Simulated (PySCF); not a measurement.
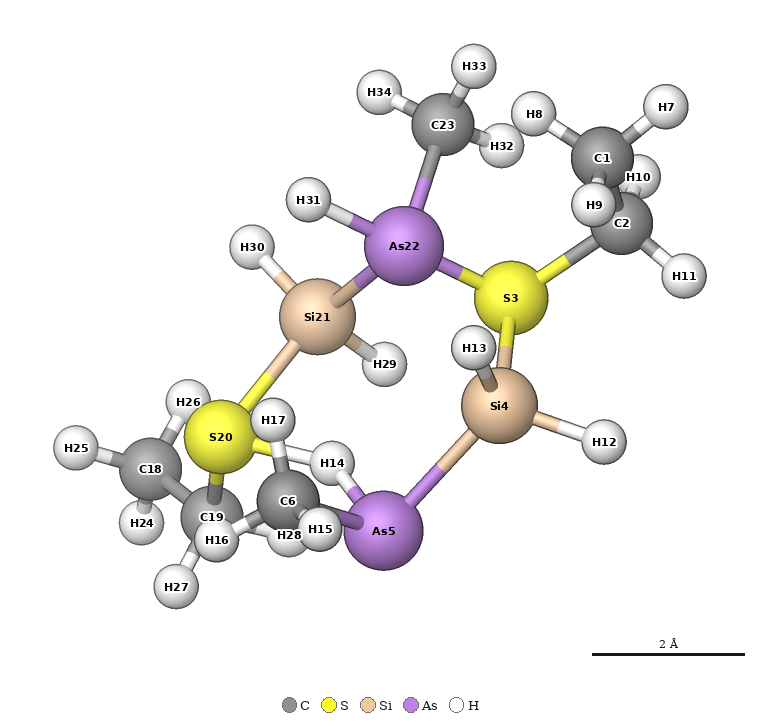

Figure 1. The structure as given in the input (ball-and-stick view, seen at a tilt; atoms are numbered from 1 in the order of the input).

## Excited-state calculation, with input and output: C$_{6}$H$_{22}$As$_{2}$S$_{2}$Si$_{2}$

The run: excited-state calculation of C$_{6}$H$_{22}$As$_{2}$S$_{2}$Si$_{2}$. Method and program: TDDFT BLYP/STO-3G, vertical, gas phase, core orbitals frozen in the response (PySCF 2.14.0).

Some settings of this run were made unusual or wrong on purpose. The geometry comes from this level: GFN2-xTB, altered.

**The input**
```
{"job": {"kind": "uv", "xc": "BLYP", "basis": "STO-3G", "nstates": 6, "ntriplets": 4, "tda": false, "scf": {"aux": "sto-3g", "max_cycle": 89}, "iso": false}, "charge": 0, "multiplicity": 1, "parts": [{"atoms": "0-16", "charge": 0, "multiplicity": 1}, {"atoms": "17-33", "charge": 0, "multiplicity": 1}]}
C      2.316944     0.286397     0.600026
C      2.349137    -0.483012    -0.704653
S      1.166841     0.158868    -1.935950
Si    -0.735391    -0.372047    -1.064170
As    -2.416147    -0.038483    -2.635389
C     -3.381145     1.330133    -1.589985
H      3.142549    -0.029306     1.235135
H      2.409099     1.355678     0.408961
H      1.383620     0.109055     1.129151
H      3.322947    -0.393106    -1.185705
H      2.123731    -1.538260    -0.552903
H     -0.553102    -1.772851    -0.651801
H     -0.879382     0.417452     0.172177
H     -1.585041     0.939597    -3.409701
H     -3.909550     0.848974    -0.766500
H     -4.116961     1.828171    -2.220070
H     -2.708398     2.089269    -1.188966
C     -1.305701     2.676037    -6.876568
C     -1.935117     1.733675    -5.871470
S     -1.769138     2.319568    -4.155420
Si     0.341848     2.074643    -3.813514
As     0.742050     1.760717    -1.565002
C      2.668310     2.134299    -1.733438
H     -1.513658     2.330328    -7.887740
H     -1.713657     3.677768    -6.758566
H     -0.227408     2.720628    -6.738772
H     -3.009608     1.653861    -6.033616
H     -1.494504     0.736507    -5.924466
H      0.731326     0.921147    -4.636876
H      0.999602     3.243165    -4.424718
H      0.365784     3.187778    -1.239456
H      3.145683     1.286352    -2.224566
H      3.127158     2.261386    -0.751804
H      2.859360     3.029985    -2.321214
```

The first line tells a small driver script what to run in PySCF; the rest is the geometry in Å.

Command:
```bash
OMP_NUM_THREADS=1 python <driver script> task.json out
```

**Log**
```
final grid: 258928 points
cycle   1  E = -6038.3394227625  dE = -3.798e+00  |g| = 9.286e-01  |ddm| = 7.881e+00
cycle   2  E = -6037.6355473823  dE =  7.039e-01  |g| = 1.380e+00  |ddm| = 7.462e+00
cycle   3  E = -6038.7057108048  dE = -1.070e+00  |g| = 4.139e-01  |ddm| = 6.592e+00
cycle   4  E = -6038.7714132021  dE = -6.570e-02  |g| = 7.852e-02  |ddm| = 1.035e+00
cycle   5  E = -6038.7741997002  dE = -2.786e-03  |g| = 2.899e-02  |ddm| = 3.029e-01
cycle   6  E = -6038.7745529852  dE = -3.533e-04  |g| = 8.594e-03  |ddm| = 9.571e-02
cycle   7  E = -6038.7745809168  dE = -2.793e-05  |g| = 2.190e-03  |ddm| = 2.180e-02
cycle   8  E = -6038.7745828736  dE = -1.957e-06  |g| = 4.650e-04  |ddm| = 6.724e-03
cycle   9  E = -6038.7745829650  dE = -9.143e-08  |g| = 1.079e-04  |ddm| = 1.431e-03
cycle  10  E = -6038.7745829695  dE = -4.518e-09  |g| = 2.871e-05  |ddm| = 3.403e-04
cycle  11  E = -6038.7745829699  dE = -3.820e-10  |g| = 6.152e-06  |ddm| = 9.049e-05
converged SCF energy = -6038.7745829699

Static polarisability (au): isotropic 119.937, principal 87.060 115.376 157.376

Singlet excitations
state   eV       nm        f      main configurations
  1   1.8617    666.0   0.00180   H->L 0.99
  2   2.7959    443.5   0.00383   H->L+1 0.99
  3   3.6859    336.4   0.00896   H-1->L 0.98
  4   3.9837    311.2   0.01739   H->L+2 0.95
  5   4.2513    291.6   0.01463   H->L+3 0.92
  6   4.4231    280.3   0.00178   H->L+4 0.94

Triplet excitations (Tamm-Dancoff, eV): 1.5117 2.6881 3.6332 3.7644
```

**What the run reported**

```json
{"quantity": "outcome", "value": "converged"}
{"quantity": "total energy", "value": "−6038.774583 hartree"}
{"quantity": "HOMO", "value": "−0.90 eV"}
{"quantity": "LUMO", "value": "0.81 eV"}
{"quantity": "dipole moment", "value": "3.21 D"}
{"quantity": "mean polarisability", "value": "119.94 a.u."}
{"quantity": "lowest singlet excitation", "value": "1.86 eV"}
{"quantity": "hardware", "value": "1 CPU thread, shared host"}
{"quantity": "wall time", "value": "21 s"}
{"quantity": "peak memory", "value": "0.9 GiB"}
```

**Diagnosis**

Some settings of this run were drawn to be unusual or wrong. It converged; results that depend on the unusual settings are not reference values. Spin–orbit coupling is left out, which matters for the heavy atoms.

Hardware: one thread of Intel Xeon 6975P-C. The machine was shared with other jobs.
